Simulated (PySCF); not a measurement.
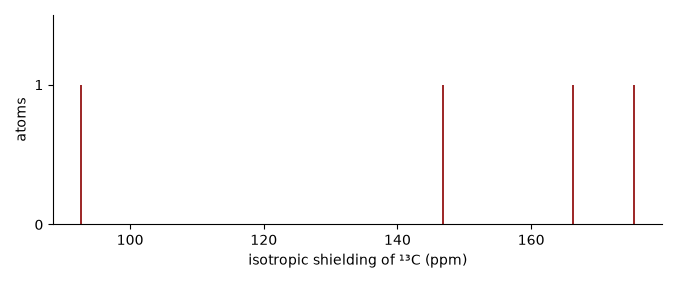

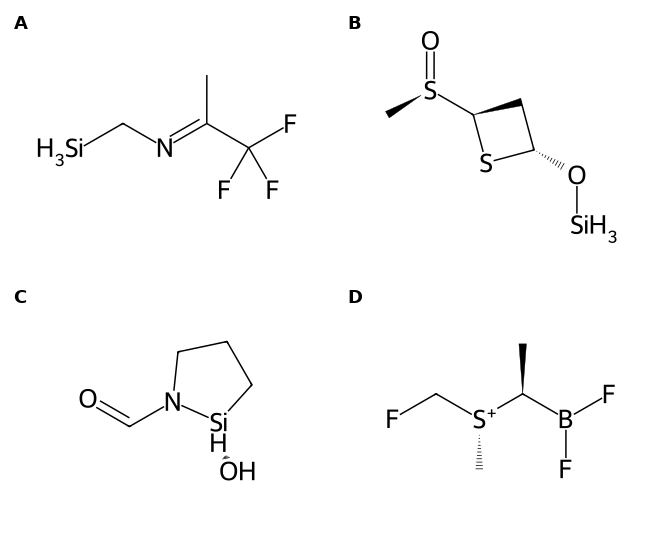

The sticks are computed shieldings of one of the molecules, for one fixed geometry (GFN2-xTB) with near-equal lines merged to their mean. Low shielding means a high chemical shift. Method: GIAO PBE0/pcSseg-1 NMR shielding, non-relativistic, gas phase (PySCF 2.14.0).

> Which molecule gives this pattern?

D, `C[C@@H](B(F)F)[S@+](C)CF`. Its 4 C atoms give lines at 92.6, 146.8, 166.3, 175.4 ppm.

The geometry is semi-empirical. Around B, Si such bond lengths and angles can be off by a tenth of an ångström or more and by several degrees, and values that hang on the shape move with them.

Run times: 4 timed runs behind this (PBE0/pcSseg-1 NMR shielding; inputs of 17 to 19 atoms) needed 61 s to 2.2 min of wall time each, on one thread of Intel Xeon at 2.7 GHz. The hosts were shared with other jobs, which can slow a run.
